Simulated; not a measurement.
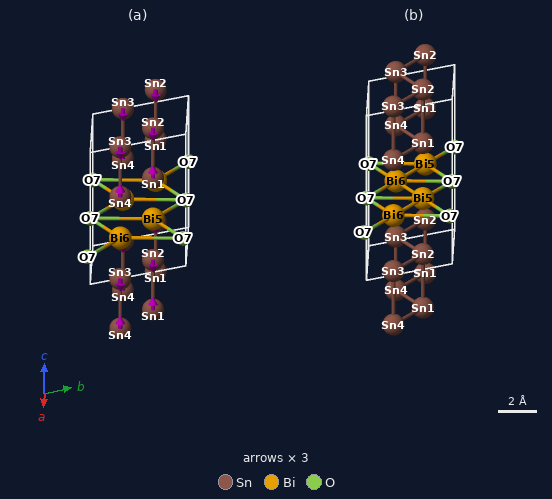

The structure of solid Sn$_{4}$Bi$_{2}$O (a generated structure, set up in P6/mmm) (coarse preliminary run) before (left) and after (right) a relaxation, at one scale. The purple arrows give the displacements (the part carried along by the change of the cell is left out), 3 times their true length.

Style: ball-and-stick. Shown: the cell of the calculation, repeated 2 × 1 × 1 with one cell outlined, from a free direction.

These are results of an electronic-structure code, DFT PBE, scalar-relativistic, plane waves, PAW, not measurements. Set-up: plane-wave cutoff 420 eV; k-point mesh 3 × 3 × 4; occupations gaussian; smearing width 0.1 eV; no spin polarisation; cell and atoms relaxed; force threshold 0.04 eV/Å; at most 70 steps.

Summarise the run.

The largest moves relative to the cell, 0.24 Å, are those of Sn1, Sn2, Sn3 and Sn4. Sn1 goes along +c. Bi and O stay in place. Cell: a = b 5.761 → 5.169 Å (−10.3 %), c 7.445 → 9.304 Å (+25.0 %). Volume +0.6 %. Among the contacts that change: Sn1–Bi5 2.320 → 3.139 Å, Bi5–O7 3.326 → 2.985 Å, Sn1–Sn4 3.326 → 2.985 Å, Bi5–Bi6 3.326 → 2.985 Å. The space group stays P6/mmm (No. 191). After 8 accepted moves (10 points after the start) the energy has fallen by 11.334 eV per cell of the calculation. The largest force component goes from 8.2 to 0.03 eV/Å. The pressure goes from 20.69 to −0.06 GPa. The SCF was repeated twice at an unchanged geometry on a basis and grid sized afresh for the cell, which shifted the energy by 0.140 eV per cell of the calculation at most.

Limits of the set-up: without a dispersion correction the spacing of layers or molecules that only dispersion holds together is unreliable.

Run time: the PBE cell relaxation behind this (7 atoms in its input) needed 89 s of wall time on one thread of Intel Xeon at 2.8 GHz (Skylake/Cascade Lake), with a peak memory of 0.58 GiB. Launch command: `dft run input.yaml --threads 1 --pin off --max-ram 2560MiB --backend cpu --events-out ev --progress --plain --runs-dir out`. The host was shared with other jobs. The program was a development build.
